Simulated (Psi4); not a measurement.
# r2SCAN/6-31G(d) (spherical functions, sweep point 5) run of C2H4OS (thioacetic acid)

What is the vertical electron affinity of C2H4OS (thioacetic acid) at r2SCAN/6-31G* (spherical functions, sweep point 5)? The job is set up through a Python script.

Program for the calculation: Psi4 1.11.

4 further runs of the same task are left out: 4 set aside as unsound or not needed.

### 1 Starting point

The species is C2H4OS (8 atoms), meant as a singlet with charge 0. SMILES: `CC(=O)S`. Geometry: relaxed at PBE0-D4/def2-TZVP. This is one conformer, not always the lowest.

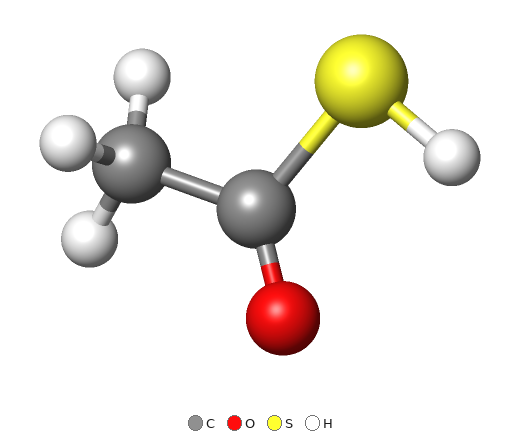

The structure, seen from a chosen angle (carbon grey, oxygen red, sulfur yellow, hydrogen white).

### 2 The energy at r2SCAN/6-31G(d) (spherical functions, sweep point 5)

File run.py:

```python
import psi4

psi4.set_memory(1600000000)
psi4.set_num_threads(1)
psi4.core.set_output_file('output.dat', False)

molecule = psi4.geometry("""
0 1
C      0.01770673     1.99402011    -0.00351489
C      0.52653439    -0.77854827    -0.33569095
O      2.18286044    -1.62686522    -1.62115825
S     -1.66394165    -2.72254733     1.35599188
H      1.75355246     3.04427320    -0.34963713
H     -0.72595719     2.42003997     1.87071548
H     -1.39456119     2.56830788    -1.39837843
H     -0.69621290    -4.89871814     0.48167229
units bohr
symmetry c1
""")

psi4.set_options({
    'basis': '6-31G*',
    'puream': True,
    'scf_type': 'pk',
    'dft_radial_points': 75,
    'dft_spherical_points': 302,
})

result = psi4.energy('r2scan')
print(f'r2scan energy: {result:.10f} Eh')
```

On the command line:

```sh
$ python run.py
```

output.dat:

```text
[...]
  Running in c1 symmetry.
[...]
  Nuclear repulsion =  154.200136275629688
[...]
  Multiplicity = 1
[...]
  Nalpha       = 20
  Nbeta        = 20
[...]
    Number of basis functions: 68
[...]
   @RKS iter   1:  -551.65804008955138   -1.32285e-01   1.03987e-02 DIIS/ADIIS
[...]
   @RKS iter  10:  -551.89952783722231   -1.15898e-08   2.83779e-07 DIIS
[...]
    Orbital Energies [Eh]
    ---------------------
    Doubly Occupied:
       1A    -88.547400     2A    -18.976042     3A    -10.164949
       4A    -10.058491     5A     -7.865882     6A     -5.812476
       7A     -5.807978     8A     -5.802921     9A     -1.029275
      10A     -0.760509    11A     -0.703994    12A     -0.522065
      13A     -0.445972    14A     -0.430696    15A     -0.418640
      16A     -0.371514    17A     -0.357160    18A     -0.350779
      19A     -0.249888    20A     -0.232166
[...]
  @RKS Final Energy:  -551.89952783722231
   => Energetics <=
    Nuclear Repulsion Energy =            154.2001362756296885
    One-Electron Energy =               -1064.5340452333216490
    Two-Electron Energy =                 404.9487675851518134
    DFT Exchange-Correlation Energy =     -46.5143864646821896
    Empirical Dispersion Energy =           0.0000000000000000
    VV10 Nonlocal Energy =                  0.0000000000000000
    Total Energy =                       -551.8995278372223083
[...]
 Multipole Moments:
 ------------------------------------------------------------------------------------
     Multipole            Electronic (a.u.)      Nuclear  (a.u.)        Total (a.u.)
 ------------------------------------------------------------------------------------
 L = 1.  Multiply by 2.5417464519 to convert [e a0] to [Debye]
 Dipole X            :         -0.1439823           -0.2074473           -0.3514296
 Dipole Y            :         -3.6029080            4.0221651            0.4192570
 Dipole Z            :          0.2541711           -0.0529574            0.2012137
 Magnitude           :                                                    0.5828947
[...]
```

Standard output:

```text
r2scan energy: -551.8995278372 Eh
```

Run time: 12 s. Hardware: 1 thread of Intel Xeon at 2.70GHz, shared host; peak memory 0.99 GiB.

### 3 The doublet anion

File job.py:

```python
import psi4

psi4.set_memory(1600000000)
psi4.set_num_threads(1)
psi4.core.set_output_file('run.log', False)

molecule = psi4.geometry("""
-1 2
C      0.01770673     1.99402011    -0.00351489
C      0.52653439    -0.77854827    -0.33569095
O      2.18286044    -1.62686522    -1.62115825
S     -1.66394165    -2.72254733     1.35599188
H      1.75355246     3.04427320    -0.34963713
H     -0.72595719     2.42003997     1.87071548
H     -1.39456119     2.56830788    -1.39837843
H     -0.69621290    -4.89871814     0.48167229
units bohr
symmetry c1
""")

options = {'basis': '6-31G*', 'reference': 'uks', 'puream': True, 'scf_type': 'pk', 'dft_radial_points': 75, 'dft_spherical_points': 302, 'maxiter': 100}
psi4.set_options(options)

result = psi4.energy("R2SCAN")
print('E =', round(result, 9))
```

On the command line:

```sh
$ python job.py
```

run.log:

```text
[...]
  Running in c1 symmetry.
[...]
  Nuclear repulsion =  154.200136275629688
[...]
  Multiplicity = 2
[...]
  Nalpha       = 21
  Nbeta        = 20
[...]
    Number of basis functions: 68
[...]
   @UKS iter   1:  -551.39182635177121    1.33929e-01   1.33244e-02 DIIS/ADIIS
[...]
   @UKS iter  14:  -551.82796530769929   -5.23471e-09   4.26534e-07 DIIS
[...]
   @S^2 Observed:                7.550333003E-01
[...]
    Orbital Energies [Eh]
    ---------------------
    Alpha Occupied:
       1A    -88.314795     2A    -18.671178     3A     -9.841340
       4A     -9.836340     5A     -7.630769     6A     -5.577948
       7A     -5.572728     8A     -5.568039     9A     -0.739115
      10A     -0.514968    11A     -0.470408    12A     -0.282432
      13A     -0.205908    14A     -0.198487    15A     -0.160077
      16A     -0.143688    17A     -0.111742    18A     -0.100502
      19A     -0.017118    20A      0.030254    21A      0.190997
    Alpha Virtual:
      22A      0.204281    23A      0.275404    24A      0.292388
      25A      0.335904    26A      0.347915    27A      0.432413
[...]
  @UKS Final Energy:  -551.82796530769929
   => Energetics <=
    Nuclear Repulsion Energy =            154.2001362756296885
    One-Electron Energy =               -1074.4706163986957108
    Two-Electron Energy =                 415.3102821006368117
    DFT Exchange-Correlation Energy =     -46.8677672852701335
    Empirical Dispersion Energy =           0.0000000000000000
    VV10 Nonlocal Energy =                  0.0000000000000000
    Total Energy =                       -551.8279653076992872
[...]
 Multipole Moments:
 ------------------------------------------------------------------------------------
     Multipole            Electronic (a.u.)      Nuclear  (a.u.)        Total (a.u.)
 ------------------------------------------------------------------------------------
 L = 1.  Multiply by 2.5417464519 to convert [e a0] to [Debye]
 Dipole X            :         -0.2261457           -0.2074473           -0.4335930
 Dipole Y            :         -3.9289649            4.0221651            0.0932002
 Dipole Z            :          0.4031809           -0.0529574            0.3502236
 Magnitude           :                                                    0.5651068
[...]
```

On the terminal:

```text
E = -551.827965308
```

It took 20 s on 1 thread of Intel Xeon at 2.70GHz, shared host; peak memory 0.99 GiB.

### 4 What came out

Level: r2SCAN/6-31G* (spherical functions, sweep point 5).

| quantity | value |
| --- | --- |
| singlet C2H4OS: total energy | -551.89953 Eh |
| singlet C2H4OS: dipole moment | 1.48 D |
| singlet C2H4OS: HOMO energy | -6.32 eV |
| singlet C2H4OS: LUMO energy | -1.24 eV |
| singlet C2H4OS: HOMO–LUMO gap | 5.08 eV |
| doublet anion: total energy | -551.82797 Eh |
| doublet anion: HOMO energy (highest over α and β) | 5.20 eV |
| doublet anion: LUMO energy (lowest over α and β) | 5.56 eV |
| doublet anion: ⟨S²⟩ | 0.755 |
| vertical electron affinity (to the doublet anion) | -1.947 eV |

**Reading.** The anion lies 1.95 eV (188 kJ/mol) above the neutral: the electron isn't bound at this level, and such a value depends on the basis. Without diffuse functions anions come out too high. The HOMO (doublet anion) lies at positive energy, 5.20 eV, as semi-local functionals often give for anions; only total energies tell whether the electron is bound.
